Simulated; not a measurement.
# Calculations on CH3NSi

**1. Relaxation**

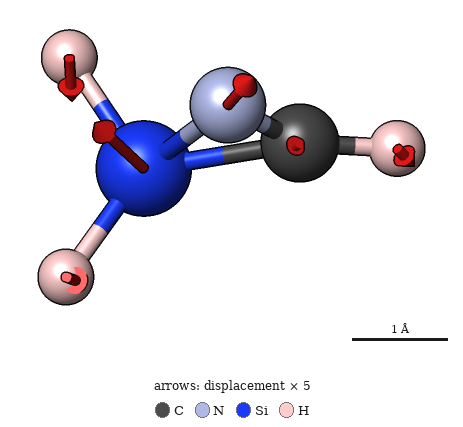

This is a relaxation of CH3NSi. The starting structure is drawn; red arrows show the displacements, magnified 5 times. The two geometries are superimposed by the best rigid fit.

The picture is a ball-and-stick view, seen at a tilt.

The run was meant to prepare an end point of a later path (hydrogen shift) calculation, from a guessed geometry; whether the relaxed structure still is that end point isn't judged here.

These are results of RKS PBE0-D4/STO-3G, not measurements.

The input:
```yaml
crystal:
  periodic: [false, false, false]
  atoms:
    - { symbol: C, position_ang: [-0.4118, -0.9813, -0.1186] }
    - { symbol: "N", position_ang: [0.7376, -0.8962, 0.2569] }
    - { symbol: Si, position_ang: [-0.025, 0.742, -0.0281] }
    - { symbol: H, position_ang: [-1.0951, -1.7283, -0.3466] }
    - { symbol: H, position_ang: [0.808, 1.363, -1.1135] }
    - { symbol: H, position_ang: [0.0284, 1.4367, 1.3036] }
basis:
  gaussian: { orbitals: STO-3G }
hamiltonian:
  xc: pbe0
  dispersion: d4
relax:
  f_tol: 0.02
  max_steps: 50
output:
  orbitals: {}
```

Command:
```bash
dft run input.yaml --threads 1 --pin off --max-ram 2048MiB --backend cpu --events-out ev --progress --plain --runs-dir out
```

Which element moves most?

Silicon: up to 0.24 Å, against 0.15 Å for nitrogen.

What happened in the run?

After 6 geometry steps the energy has fallen by 70.1 kJ/mol. Largest force component: 8.2 eV/Å at the start, 0.0041 eV/Å at the end. The largest move after the best rigid fit is that of Si3, 0.24 Å. By element the largest moves are Si 0.24 Å, N 0.15 Å, H 0.14 Å, C 0.05 Å. Some distances before and after: C1–N2 1.212 → 1.321 Å, Si3–H5 1.503 → 1.440 Å, C1–H4 1.038 → 1.099 Å, N2–Si3 1.829 → 1.848 Å. Bond angles that change, for instance: N2–Si3–H5 104.6° → 117.4°, Si3–C1–H4 148.9° → 157.6°, N2–C1–H4 138.0° → 130.6°.

Limits of the set-up: STO-3G is a minimal basis, so the numbers are rough.

**2. Relaxation**

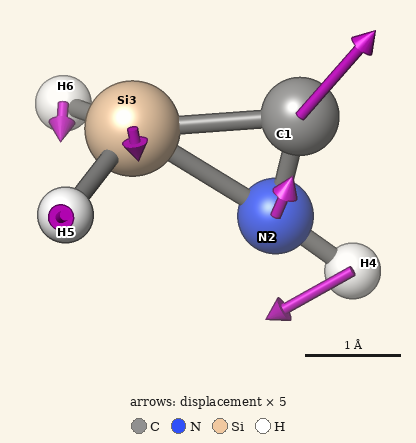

This is a relaxation of CH3NSi. The starting structure is drawn; purple arrows show the displacements, magnified 5 times. The two geometries are superimposed by the best rigid fit.

A ball-and-stick model, seen from a free direction.

The run was meant to prepare an end point of a later path (hydrogen shift) calculation, from a guessed geometry; whether the relaxed structure still is that end point isn't judged here.

Method: RKS PBE0-D4/STO-3G.

The input:
```yaml
crystal:
  periodic: [false, false, false]
  atoms:
    - { symbol: C, position_ang: [-0.4118, -0.9813, -0.1186] }
    - { symbol: "N", position_ang: [0.7376, -0.8962, 0.2569] }
    - { symbol: Si, position_ang: [-0.025, 0.742, -0.0281] }
    - { symbol: H, position_ang: [1.23485, -1.79247, 0.4331] }
    - { symbol: H, position_ang: [0.808, 1.363, -1.1135] }
    - { symbol: H, position_ang: [0.0284, 1.4367, 1.3036] }
basis:
  gaussian: { orbitals: STO-3G }
hamiltonian:
  xc: pbe0
  dispersion: d4
relax:
  f_tol: 0.02
  max_steps: 50
output:
  orbitals: {}
```

Run as
```bash
dft run input.yaml --threads 1 --pin off --max-ram 2048MiB --backend cpu --events-out ev --progress --plain --runs-dir out
```

> What did the optimiser do to the structure, and how much energy did it gain?

C1 moves most after the best rigid fit: 0.26 Å. By element the largest moves are C 0.26 Å, H 0.22 Å, N 0.10 Å, Si 0.08 Å. Some distances before and after: C1–Si3 1.768 → 1.957 Å, C1–N2 1.212 → 1.345 Å, N2–Si3 1.829 → 1.757 Å, Si3–H5 1.503 → 1.446 Å. Bond angles that change, for instance: Si3–N2–H4 175.9° → 153.7°, C1–N2–H4 116.4° → 129.3°, N2–C1–Si3 73.0° → 61.0°. After 8 geometry steps the energy has fallen by 145.2 kJ/mol. Largest force component: 12 eV/Å at the start, 0.0026 eV/Å at the end. The run took 9.1 s on 1 thread of Arm Neoverse V2, with other jobs on the host, peak memory 0.11 GiB.

Limits of the set-up: STO-3G is a minimal basis, so the numbers are rough.

**3. Path**

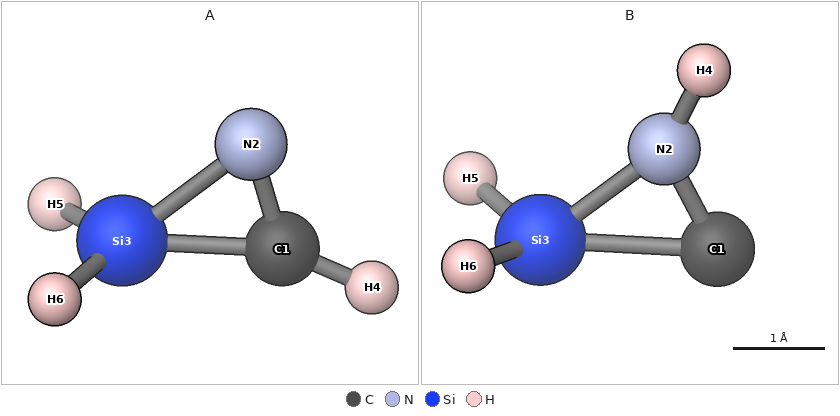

The two relaxed end points of a path for CH3NSi. A ball-and-stick model, seen from a free direction.

All numbers below come from RKS PBE0-D4/STO-3G.

Settings: 5 movable images; climbing image; force threshold 0.05 eV/Å; iteration limit 60.

Start:
```xyz
6

C    -0.4325   -0.9372   -0.1309
N     0.8192   -1.0195    0.2823
Si    0.2020    0.7051    0.0399
H    -1.1660   -1.7250   -0.3541
H     0.6928    1.4296   -1.1039
H    -0.0733    1.4829    1.2203
```

End:
```xyz
6

C    -1.3388   -0.5828   -0.4383
N    -0.1100   -0.9392   -0.0247
Si   -0.0296    0.8155   -0.0389
H     0.2875   -1.8969    0.1285
H     0.9903    1.2435   -0.9704
H     0.2427    1.2958    1.2976
```

Predict the minimum-energy path and its barrier.

Answer. The energy climbs by 370.0 kJ/mol to image 3 and then falls by 230.0 kJ/mol, so the end point sits at +139.9 kJ/mol. A hydrogen atom shifts from one atom to another. Breaking: C1–H4 (1.10 → 1.30 at the top → 2.17 Å). Forming: N2–H4 (2.20 → 1.29 at the top → 1.05 Å). The band converged in 10 iterations, with a climbing image at the top. At the top, the vibrational analysis gives one imaginary mode (1595i cm⁻¹), as a transition state must have.

Energies of the converged images:

```csv
image,path (Å),E (kJ/mol)
0,0.00,0.0
1,0.50,39.6
2,1.00,201.2
3,1.50,370.0
4,1.96,279.7
5,2.43,174.4
6,2.89,139.9
```

The geometry at the top of the path:

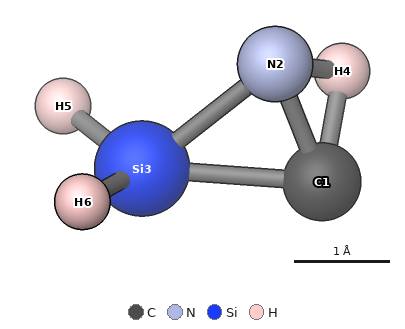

Limits of the set-up: STO-3G is a minimal basis, so the numbers are rough.
